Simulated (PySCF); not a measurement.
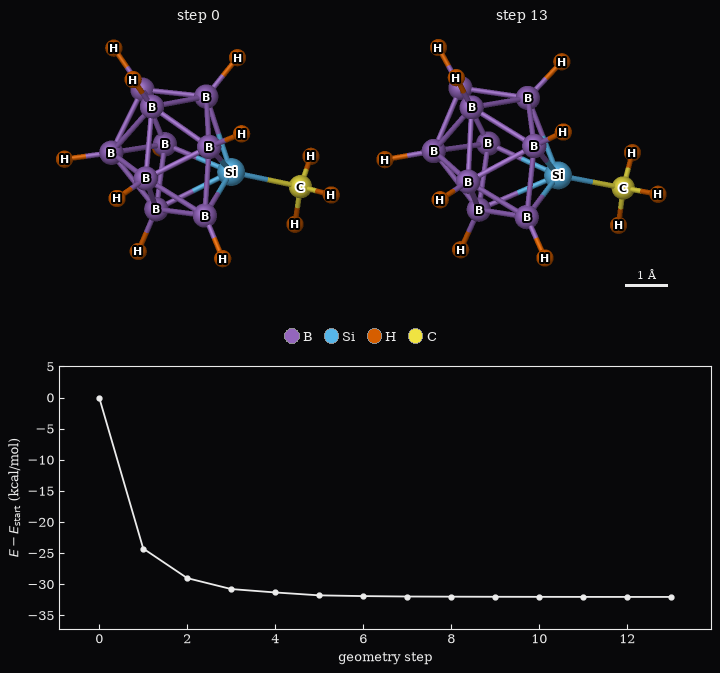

First and last geometry of a relaxation of CH12B9Si (charge −1), with the history of the run. Style: ball-and-stick. Shown from a free direction.

The start comes from GFN2-xTB. Its atoms were then displaced at random by about 0.03 Å.

These are results of PBE0-D3(BJ)/def2-SVP geometry optimisation, gas phase in PySCF, not measurements. 

What do the curves and the structures tell?

It converged. The atom that moves furthest after the best rigid fit is an H atom (0.16 Å). By element the largest moves are H 0.16 Å, B 0.14 Å, Si 0.13 Å, C 0.06 Å. Some distances before and after: B–B 1.961 → 1.838 Å, B–Si 1.936 → 2.046 Å, B–B 1.712 → 1.819 Å, B–B 1.813 → 1.707 Å. Among the angles between lasting bonds that change: B–B–H 120.9° → 130.8°, B–B–H 125.5° → 115.9°, B–B–H 121.7° → 130.6°. The energy falls by 32.0 kcal/mol in 13 geometry steps. The run took 7.2 min on 1 thread of Intel(R) Xeon(R) Platinum 8488C (shared host).

Limits of the set-up: the basis has no diffuse functions, which an anion needs.
